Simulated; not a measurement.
# Where in k electrons pass: Σ5(210) grain boundary in fcc Al with Ta (substitutional)

Electrons pass Σ5(210) grain boundary in fcc Al with Ta (substitutional) along the stacking direction (PBE). Each point is one wave vector in the plane, which is kept on the way through; one spin is counted, at the Fermi level. The mesh has 18 × 18 points. Spin–orbit coupling is left out. The cell repeats in the plane, so there is one such atom to every 18 Å².

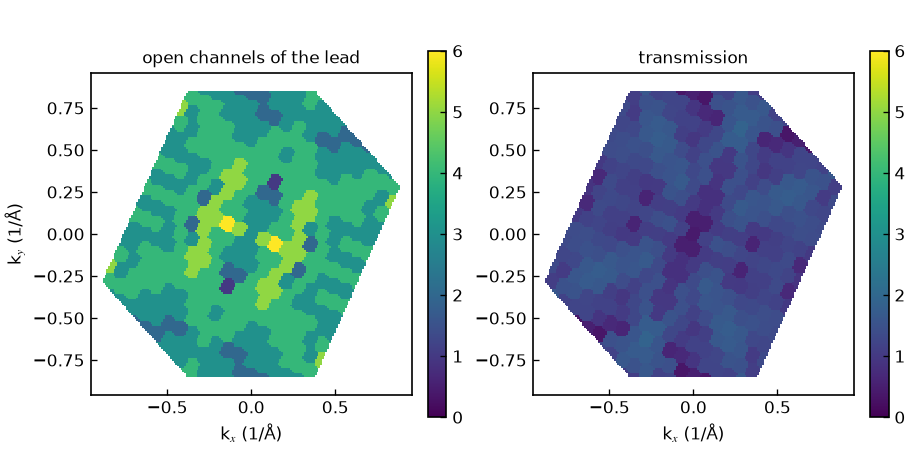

Averaged over the zone the lead offers 3.56 channels a cell and 1.3 pass, 35 %.

Values given without a source come from calculations.

Measured cost: 7.1 min on 4 threads of Arm Neoverse V1, shared host (SCF and transmission, PBE, TaAl46, 47 atoms, k-mesh 7×7×1, cutoff 420 eV).
